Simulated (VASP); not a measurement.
## Which face does Cd expose?

Aim: compare the low-index faces of Cd at one level of theory.

Calculated with VASP 6.6.1; PBE; plane waves and PAW (Cd).

## 1. Starting point

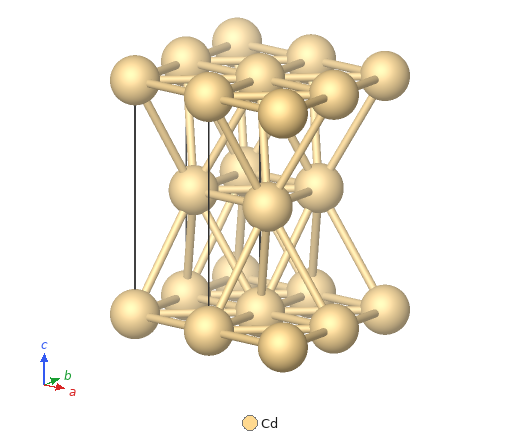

Start, viewed slightly off an axis; cadmium orange. 2×2×1 cells are drawn. Some periodic images of atoms are drawn too.

Structure file:

```xyz
2
Lattice="2.9800 0.0000 0.0000 -1.4900 2.5808 0.0000 0.0000 0.0000 5.6203" Properties=species:S:1:pos:R:3 pbc="T T T"
Cd    0.0000    0.0000    0.0000
Cd    0.0000    1.7205    2.8101
```

## 2. The bulk reference, job relaxation, k-mesh 15×15×7

The bulk crystal is relaxed first, so that the slabs are cut at this functional's lattice.

Input file INCAR:

```
SYSTEM = Cd
PREC = Accurate
ENCUT = 420
EDIFF = 1E-06
NELM = 120
ISMEAR = 1
SIGMA = 0.15
LREAL = .FALSE.
ALGO = Normal
GGA = PE
NBANDS = 18
LORBIT = 11
LWAVE = .FALSE.
LCHARG = .FALSE.
KPAR = 4
IBRION = 2
NSW = 30
ISIF = 3
EDIFFG = -0.01
POTIM = 0.4
```

Input file POSCAR:

```
Cd
1.0
    2.9800000000      0.0000000000      0.0000000000
   -1.4900000000      2.5807557033      0.0000000000
    0.0000000000      0.0000000000      5.6202800000
Cd
2
Direct
    0.0000000000      0.0000000000      0.0000000000
    0.3333333333      0.6666666667      0.5000000000
```

Input file KPOINTS:

```
Automatic mesh
0
Gamma
15 15 7
0 0 0
```

PAW data sets: Cd (PBE family, release 64).

On the command line:

```console
mpirun -np 4 vasp_std
```

Log:

```text
[banner, memory and clock lines left out]
running    4 mpi-ranks, on    1 nodes
 distrk:  each k-point on    1 cores,    4 groups
 distr:  one band on    1 cores,    1 groups

 POSCAR found type information on POSCAR Cd
 POSCAR found :  1 types and       2 ions
 LDA part: xc-table for (Slater+PW92), standard interpolation
 POSCAR, INCAR and KPOINTS ok, starting setup
 FFT: planning ... GRIDC
 FFT: planning ... GRID_SOFT
 FFT: planning ... GRID
 WAVECAR not read
 entering main loop
       N       E                     dE             d eps       ncg     rms          rms(c)
DAV:   1     0.155230792258E+03    0.15523E+03   -0.12080E+04  4000   0.114E+03
DAV:   2     0.184760206618E+01   -0.15338E+03   -0.14905E+03  3994   0.322E+02
DAV:   3    -0.157006032191E+01   -0.34177E+01   -0.34124E+01  4478   0.560E+01
DAV:   4    -0.157530118122E+01   -0.52409E-02   -0.52404E-02  4290   0.198E+00
DAV:   5    -0.157531705896E+01   -0.15878E-04   -0.15878E-04  4234   0.109E-01    0.451E+00
DAV:   6    -0.147645366774E+01    0.98863E-01   -0.26038E-01  4148   0.624E+00    0.359E+00
DAV:   7    -0.147146802218E+01    0.49856E-02   -0.29686E-02  4190   0.166E+00    0.168E+00
DAV:   8    -0.147168394003E+01   -0.21592E-03   -0.35242E-03  4086   0.768E-01    0.936E-02
DAV:   9    -0.147172337640E+01   -0.39436E-04   -0.20052E-05  4502   0.489E-02    0.385E-02
DAV:  10    -0.147176316436E+01   -0.39788E-04   -0.36084E-05  4158   0.596E-02    0.360E-03
DAV:  11    -0.147176362782E+01   -0.46346E-06   -0.45484E-08  2428   0.224E-03
   1 F= -.14717636E+01 E0= -.14716186E+01  d E =-.147176E+01
 curvature:   0.00 expect dE= 0.000E+00 dE for cont linesearch  0.000E+00
 trial: gam= 0.00000 g(F)=  0.528E-47 g(S)=  0.242E-01 ort = 0.000E+00 (trialstep = 0.100E+01)
 search vector abs. value=  0.242E-01
 bond charge predicted
       N       E                     dE             d eps       ncg     rms          rms(c)
DAV:   1    -0.190384922246E+01   -0.43209E+00   -0.79310E+00  4012   0.349E+01    0.527E+00
DAV:   2    -0.151913888910E+01    0.38471E+00   -0.93136E-01  4018   0.123E+01    0.162E+00
DAV:   3    -0.149159242635E+01    0.27546E-01   -0.45206E-02  4198   0.240E+00    0.138E+00
DAV:   4    -0.148475636092E+01    0.68361E-02   -0.43146E-03  4042   0.502E-01    0.192E-01
DAV:   5    -0.148467998858E+01    0.76372E-04   -0.20718E-04  4270   0.111E-01    0.586E-02
DAV:   6    -0.148470645836E+01   -0.26470E-04   -0.66276E-05  4488   0.829E-02    0.279E-02
DAV:   7    -0.148470251040E+01    0.39480E-05   -0.15221E-05  4090   0.485E-02    0.192E-03
DAV:   8    -0.148470248734E+01    0.23063E-07   -0.95380E-08  2026   0.364E-03
   2 F= -.14847025E+01 E0= -.14843325E+01  d E =-.129389E-01
[... from here on, the cycles between the ionic steps are left out ...]
   3 F= -.14848582E+01 E0= -.14844701E+01  d E =-.130946E-01
   4 F= -.14848321E+01 E0= -.14844392E+01  d E =-.130684E-01
   5 F= -.14851265E+01 E0= -.14847358E+01  d E =-.294457E-03
   6 F= -.14858055E+01 E0= -.14855234E+01  d E =-.973391E-03
   7 F= -.14856349E+01 E0= -.14857772E+01  d E =-.802837E-03
   8 F= -.14860659E+01 E0= -.14859537E+01  d E =-.123378E-02
   9 F= -.14861168E+01 E0= -.14861554E+01  d E =-.128478E-02
 curvature:  -3.53 expect dE=-0.594E-03 dE for cont linesearch -0.418E-04
 ZBRENT: interpolating
 opt :   7.0002  next Energy=    -1.486137 (dE=-0.130E-02)
 bond charge predicted
       N       E                     dE             d eps       ncg     rms          rms(c)
DAV:   1    -0.148667972421E+01   -0.56215E-03   -0.24721E-02  4030   0.129E+00    0.118E-01
DAV:   2    -0.148628690709E+01    0.39282E-03   -0.26581E-04  4052   0.205E-01    0.652E-02
DAV:   3    -0.148611548963E+01    0.17142E-03   -0.23981E-04  4046   0.137E-01    0.215E-02
DAV:   4    -0.148611566152E+01   -0.17188E-06   -0.25775E-05  4150   0.550E-02    0.126E-02
DAV:   5    -0.148611551665E+01    0.14487E-06   -0.10042E-06  2070   0.123E-02
  10 F= -.14861155E+01 E0= -.14860904E+01  d E =-.128344E-02
 curvature:  -1.71 expect dE=-0.209E-04 dE for cont linesearch -0.800E-05
 trial: gam=-0.12860 g(F)=  0.307E-47 g(S)=  0.122E-04 ort = 0.388E-04 (trialstep = 0.223E+01)
 search vector abs. value=  0.756E-05
 reached required accuracy - stopping structural energy minimisation
```

Wall time 32 s (4 MPI ranks of Intel Xeon 6975P-C (Granite Rapids), shared host); peak memory 0.69 GiB.

Lines that name or quote the potential files are left out of all logs, and their timing lines are given in words.

Parts of OUTCAR (step 2):

```text
ion  position               nearest neighbor table
   1  0.000  0.000  0.000-   2 3.29   2 3.29   2 3.29   2 3.29   2 3.29   2 3.29
   2  0.333  0.667  0.500-   1 3.29   1 3.29   1 3.29   1 3.29   1 3.29   1 3.29

  LATTYP: Found a hexagonal cell.
 ALAT       =     2.9800000000
 C/A-ratio  =     1.8860000000

 Subroutine GETGRP returns: Found 24 space group operations
 (whereof 12 operations were pure point group operations)

The static configuration has the point symmetry D_3h.
 The point group associated with its full space group is D_6h.

 Found    108 irreducible k-points:

   k-points           NKPTS =    108   k-points in BZ     NKDIM =    108   number of bands    NBANDS=     18

   dimension x,y,z NGX =    20 NGY =   20 NGZ =   40
   dimension x,y,z NGXF=    40 NGYF=   40 NGZF=   80

   ENCUT  =  420.0 eV  30.87 Ry    5.56 a.u.   4.98  4.98  9.39*2*pi/ulx,y,z

   NELECT =      24.0000    total number of electrons

 k-points in reciprocal lattice and weights: Automatic mesh
   0.00000000  0.00000000  0.00000000       0.001
   0.06666667  0.00000000  0.00000000       0.004
   0.13333333  0.00000000  0.00000000       0.004
   0.20000000  0.00000000  0.00000000       0.004
   0.26666667  0.00000000  0.00000000       0.004
   0.33333333 -0.00000000  0.00000000       0.004
   0.40000000  0.00000000  0.00000000       0.004
   0.46666667  0.00000000  0.00000000       0.004
   0.06666667  0.06666667  0.00000000       0.004
[...]
0.33333333  0.26666667  0.42857143       0.015
   0.33333333  0.33333333  0.42857143       0.003

 average (electrostatic) potential at core
       1 -39.6899       2 -39.6899

 E-fermi :   2.7239

 k-point     1 :       0.0000    0.0000    0.0000
  band No.  band energies     occupation
    ...
      9      -5.8925      2.00000
     10      -5.8116      2.00000
     11      -5.8116      2.00000
     12      -0.6424      2.00000
     13      -0.2500      2.00000
     14      12.3661      0.00000
     15      16.5320      0.00000
     16      17.0871      0.00000
     17      17.3707      0.00000
     18      17.3707      0.00000

 k-point     2 :       0.0667    0.0000    0.0000
  band No.  band energies     occupation
    ...
      9      -5.8648      2.00000
     10      -5.8116      2.00000
     11      -5.7977      2.00000
     12      -0.5762      2.00000
     13      -0.0852      2.00000
     14      12.5066      0.00000
     15      15.4505      0.00000
     16      16.4724      0.00000
     17      16.5398      0.00000
     18      16.8757      0.00000

 k-point     3 :       0.1333    0.0000    0.0000
  band No.  band energies     occupation
    ...
      9      -5.9911      2.00000
     10      -5.8134      2.00000
     11      -5.4854      2.00000
     12      -0.3672      2.00000
     13       0.3851      2.00000
     14      12.9088      0.00000
     15      12.9280      0.00000
     16      15.1584      0.00000
     17      16.3455      0.00000
     18      16.4382      0.00000

  Total       -0.0175913     -0.0175913      0.0037884     -0.0000000      0.0000000     -0.0000000
  in kB       -0.6223142     -0.6223142      0.1340206     -0.0000000      0.0000000     -0.0000000
  external PRESSURE =      -0.3702026 kB  Pullay stress =       0.0000000 kB

  energy-cutoff  :      420.00
  volume of cell :       45.29
      direct lattice vectors                 reciprocal lattice vectors
     3.004752877 -0.000000000  0.000000000     0.332806071  0.192145675  0.000000000
    -1.502376439  2.602192324 -0.000000000     0.000000000  0.384291350  0.000000000
     0.000000000 -0.000000000  5.792283127     0.000000000  0.000000000  0.172643494

 POSITION                                       TOTAL-FORCE (eV/Angst)
 -----------------------------------------------------------------------------------
     -0.00000      0.00000     -0.00000        -0.000000      0.000000      0.000000
     -0.00000      1.73479      2.89614         0.000000     -0.000000     -0.000000
 -----------------------------------------------------------------------------------
    total drift:                               -0.000000      0.000000     -0.000000

  FREE ENERGIE OF THE ION-ELECTRON SYSTEM (eV)
  ---------------------------------------------------
  free  energy   TOTEN  =        -1.4861155166 eV

  energy  without entropy=       -1.4860402521  energy(sigma->0) =       -1.48609043

 reached required accuracy - stopping structural energy minimisation

 total charge
# of ion       s       p       d       tot
------------------------------------------
    1        0.524   0.290   9.483  10.298
    2        0.524   0.290   9.483  10.298
--------------------------------------------------
tot          1.049   0.580  18.967  20.596

[... 3 further parts left out ...]
```

CONTCAR:

```
Cd
   1.00000000000000
     3.0047528772739285   -0.0000000000000000    0.0000000000000000
    -1.5023764386369642    2.6021923238365212   -0.0000000000000000
     0.0000000000000000   -0.0000000000000000    5.7922831269226043
  Cd
     2
Direct
     0.0000000000000000    0.0000000000000000    0.0000000000000000
     0.3333333332999970    0.6666666667000030    0.5000000000000000
```

The run keeps the 24 symmetry operations of its start, so it cannot find a distortion of lower symmetry.

The steps of the relaxation:

```
step  energy less that of the first step (eV)  largest force (eV/Å)  pressure (GPa)  volume (Å³)
   1                                   0.0000                0.0000            2.39        43.22
   2                                  -0.0129                0.0000            0.24        44.86
   3                                  -0.0131                0.0000            0.05        45.09
   4                                  -0.0131                0.0000           -0.08        45.16
   5                                  -0.0134                0.0000           -0.18        45.18
   6                                  -0.0140                0.0000           -0.12        45.24
   7                                  -0.0139                0.0000           -0.01        45.35
   8                                  -0.0143                0.0000           -0.09        45.27
   9                                  -0.0144                0.0000           -0.19        45.30
  10                                  -0.0144                0.0000           -0.04        45.29
```

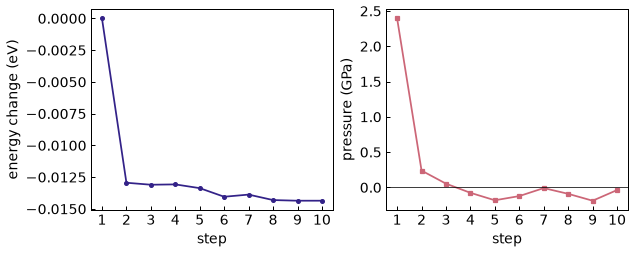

Energy and pressure along the relaxation.

```csv
"conventional cell, symmetrised",before,after,change
a (Å),2.980,3.005,+0.8 %
b (Å),2.980,3.005,+0.8 %
c (Å),5.620,5.792,+3.1 %
volume (Å³/atom),21.61,22.64,+4.8 %
```

The relaxed structure:

```cif
data_structure
_symmetry_space_group_name_H-M 'P 1'
_symmetry_Int_Tables_number 1
_cell_length_a 3.0048
_cell_length_b 3.0048
_cell_length_c 5.7923
_cell_angle_alpha 90.000
_cell_angle_beta 90.000
_cell_angle_gamma 120.000
_cell_volume 45.29
loop_
_atom_site_label
_atom_site_type_symbol
_atom_site_fract_x
_atom_site_fract_y
_atom_site_fract_z
_atom_site_occupancy
Cd1 Cd 0.00000 0.00000 0.00000 1
Cd2 Cd 0.33333 0.66667 0.50000 1
```

This step gave:

- electronic cycles: 65
- electrons: 24
- free energy (TOTEN): -1.486 eV
- Fermi energy: 2.724 eV
- metallic: yes

The run ended after 10 ionic steps, 0.014 eV below its first step, once forces and stress met EDIFFG = -0.01.

Energy at zero smearing: -1.48609 eV.

## 3. The bulk reference, job self-consistent run, k-mesh 18×18×8

Input file INCAR:

```
SYSTEM = Cd
PREC = Normal
ENCUT = 320
EDIFF = 1E-06
NELM = 120
ISMEAR = 1
SIGMA = 0.15
LREAL = .FALSE.
ALGO = Fast
GGA = PE
NBANDS = 18
LORBIT = 11
LWAVE = .FALSE.
LCHARG = .FALSE.
KPAR = 4
```

Input file POSCAR:

```
Cd
1.0
    3.0047528773      0.0000000000      0.0000000000
   -1.5023764386      2.6021923238      0.0000000000
    0.0000000000      0.0000000000      5.7922831269
Cd
2
Direct
    0.0000000000      0.0000000000      0.0000000000
    0.3333333333      0.6666666667      0.5000000000
```

Input file KPOINTS:

```
Automatic mesh
0
Gamma
18 18 8
0 0 0
```

On the command line:

```console
mpirun -np 4 vasp_std
```

Log:

```text
[... set-up lines as in an earlier step ...]
 entering main loop
       N       E                     dE             d eps       ncg     rms          rms(c)
DAV:   1     0.125084360125E+03    0.12508E+03   -0.10352E+04  7004   0.910E+02
DAV:   2     0.934550646774E+00   -0.12415E+03   -0.12143E+03  6884   0.284E+02
DAV:   3    -0.158346532661E+01   -0.25180E+01   -0.25142E+01  7678   0.462E+01
DAV:   4    -0.158675073936E+01   -0.32854E-02   -0.32852E-02  7302   0.146E+00
DAV:   5    -0.158676118278E+01   -0.10443E-04   -0.10444E-04  7226   0.836E-02    0.438E+00
RMM:   6    -0.150171426735E+01    0.85047E-01   -0.20893E-01  6710   0.419E+00    0.354E+00
RMM:   7    -0.149495104287E+01    0.67632E-02   -0.27204E-02  6851   0.122E+00    0.153E+00
RMM:   8    -0.149468575143E+01    0.26529E-03   -0.38527E-03  6941   0.825E-01    0.933E-02
RMM:   9    -0.149474274244E+01   -0.56991E-04   -0.24405E-04  7230   0.143E-01    0.426E-02
RMM:  10    -0.149477057334E+01   -0.27831E-04   -0.78506E-05  7075   0.111E-01    0.173E-02
RMM:  11    -0.149476907570E+01    0.14976E-05   -0.77366E-06  7267   0.254E-02    0.367E-03
RMM:  12    -0.149476909324E+01   -0.17543E-07   -0.34249E-07  4441   0.693E-03
   1 F= -.14947691E+01 E0= -.14946325E+01  d E =-.409773E-03
```

The job ended after 5 s (4 MPI ranks; peak memory 0.61 GiB).

OUTCAR, selected parts (step 3):

```text
  LATTYP: Found a hexagonal cell.
 ALAT       =     3.0047528773
 C/A-ratio  =     1.9277069907

 Found    185 irreducible k-points:

   k-points           NKPTS =    185   k-points in BZ     NKDIM =    185   number of bands    NBANDS=     18

   dimension x,y,z NGX =    14 NGY =   14 NGZ =   28
   dimension x,y,z NGXF=    28 NGYF=   28 NGZF=   56

   ENCUT  =  320.0 eV  23.52 Ry    4.85 a.u.   4.38  4.38  8.45*2*pi/ulx,y,z

   NELECT =      24.0000    total number of electrons

 E-fermi :   2.7016

 k-point     1 :       0.0000    0.0000    0.0000
  band No.  band energies     occupation
    ...
      9      -5.8905      2.00000
     10      -5.7891      2.00000
     11      -5.7891      2.00000
     12      -0.6379      2.00000
     13      -0.2484      2.00000
     14      12.3672      0.00000
     15      16.5426      0.00000
     16      17.0915      0.00000
     17      17.3712      0.00000
     18      17.3713      0.00000

 k-point     2 :       0.0556    0.0000    0.0000
  band No.  band energies     occupation
    ...
      9      -5.8268      2.00000
     10      -5.8255      2.00000
     11      -5.7890      2.00000
     12      -0.5922      2.00000
     13      -0.1333      2.00000
     14      12.4651      0.00000
     15      15.8576      0.00000
     16      16.5495      0.00000
     17      16.6859      0.00000
     18      16.9531      0.00000

  Total        0.2013031      0.2013031      0.1316528      0.0000000     -0.0000000      0.0000000
  in kB        7.1213635      7.1213635      4.6573910      0.0000000     -0.0000000      0.0000000
  external PRESSURE =       6.3000393 kB  Pullay stress =       0.0000000 kB

  energy-cutoff  :      320.00
  volume of cell :       45.29
      direct lattice vectors                 reciprocal lattice vectors
     3.004752877  0.000000000  0.000000000     0.332806071  0.192145675  0.000000000
    -1.502376439  2.602192324  0.000000000     0.000000000  0.384291350  0.000000000
     0.000000000  0.000000000  5.792283127     0.000000000  0.000000000  0.172643494

 POSITION                                       TOTAL-FORCE (eV/Angst)
 -----------------------------------------------------------------------------------
      0.00000      0.00000      0.00000        -0.000000      0.000000      0.000000
     -0.00000      1.73479      2.89614         0.000000     -0.000000      0.000000
 -----------------------------------------------------------------------------------
    total drift:                               -0.000002      0.000001     -0.000000

  FREE ENERGIE OF THE ION-ELECTRON SYSTEM (eV)
  ---------------------------------------------------
  free  energy   TOTEN  =        -1.4947690932 eV

  energy  without entropy=       -1.4943593198  energy(sigma->0) =       -1.49463250

 total charge
# of ion       s       p       d       tot
------------------------------------------
    1        0.527   0.290   9.462  10.279
    2        0.527   0.290   9.462  10.279
--------------------------------------------------
tot          1.053   0.580  18.925  20.558

[... 2 parts as in an earlier step ...]

[... 7 further parts left out ...]
```

Numbers from this step:

* electronic cycles: 12
* free energy (TOTEN): -1.495 eV
* energy at zero smearing: -1.495 eV
* Fermi energy: 2.702 eV

Energy at zero smearing: -1.49463 eV.

The run ends at a pressure of 0.63 GPa.

(Part 1 of 3 ends here.)

[Lines on the potential files, build, host, timing and source positions are cut from VASP's logs without a mark.]

[Logs are printed without paths, hosts, clocks, repeated set-up lines and the standing remarks that a program may print on its own settings, such as how far it seeks lower states.]

[Hosts, paths, dates, database ids (printed as entryN), source tags and the programs' standing remarks are cut or masked in the printed files.]

[Runs that stopped without an error message from VASP are left out.]

[In band tables of VASP the shares of atoms and orbitals are scaled to a sum of 1 inside the atoms' spheres.]
